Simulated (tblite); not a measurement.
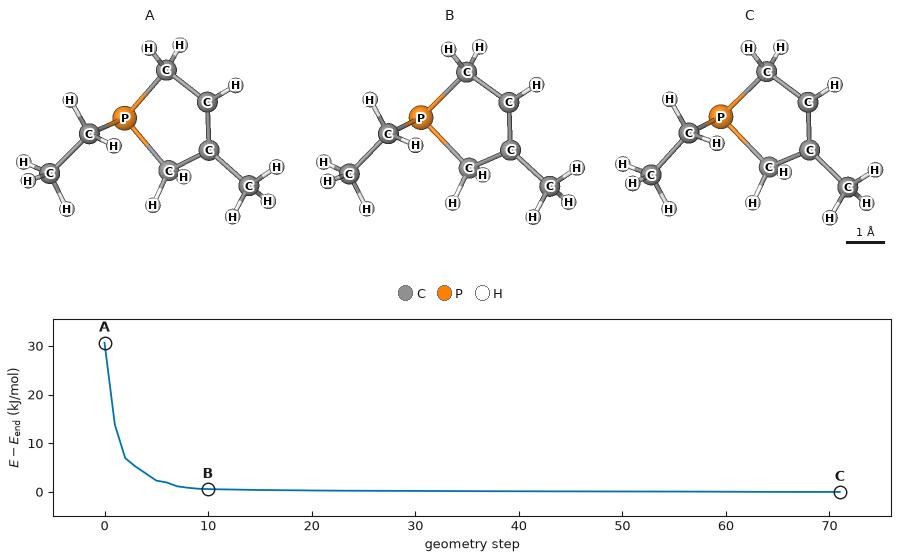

Frames of a relaxation of C$_{7}$H$_{13}$P, marked on the history of the run. The picture is a ball-and-stick view, seen face on.

Level of theory: GFN2-xTB geometry optimisation, gas phase (tblite 0.8.0). 

Question: Describe the path.

Answer: The largest move after the best rigid fit is that of an H atom, 0.15 Å. Largest moves by element: H 0.15 Å, P 0.15 Å, C 0.09 Å. Near-neighbour distances that change, for instance: C–P 1.821 → 1.870 Å, C–C 1.340 → 1.324 Å, C–H 1.104 → 1.094 Å, C–C 1.490 → 1.497 Å. Among the angles between lasting bonds that change: C–P–C 99.0° → 90.4°, P–C–C 99.6° → 106.8°, P–C–C 100.0° → 106.3°. Over 71 geometry steps the energy falls by 30.7 kJ/mol. From step 0 to 10: the P atom moves most (0.12 Å), energy −30.1 kJ/mol. From step 10 to 71: an H atom moves most (0.16 Å), energy −0.59 kJ/mol.
